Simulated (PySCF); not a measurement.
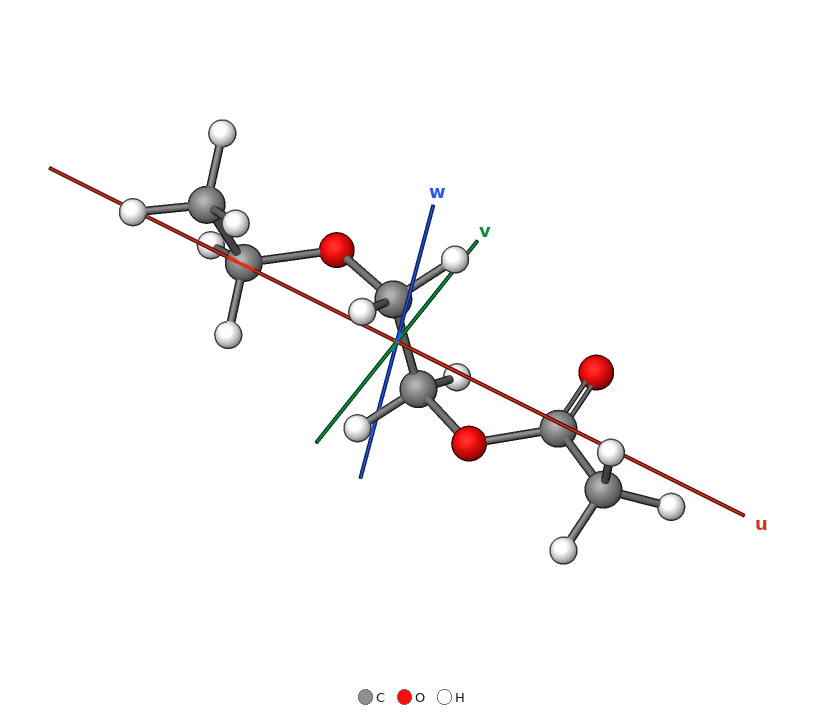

The lines u, v and w are the principal axes of the static dipole polarisability. The computed structure is the end point of a PBE0-D3(BJ)/def2-SVP optimisation. No frequency run is at hand to confirm it as a minimum. Level of theory: PBE0/def2-SVPD (PySCF 2.14.0).

Along which axis is the molecule most polarisable, and along which least?

Most along u, least along w.

Give the three principal values.

u 106.9, v 78.3, w 74.1 bohr³; mean 86.4, anisotropy 31.0 bohr³.

The TDDFT PBE0/def2-SVPD run behind this (21 atoms in its input) needed 5.4 min on one thread (processor not recorded).
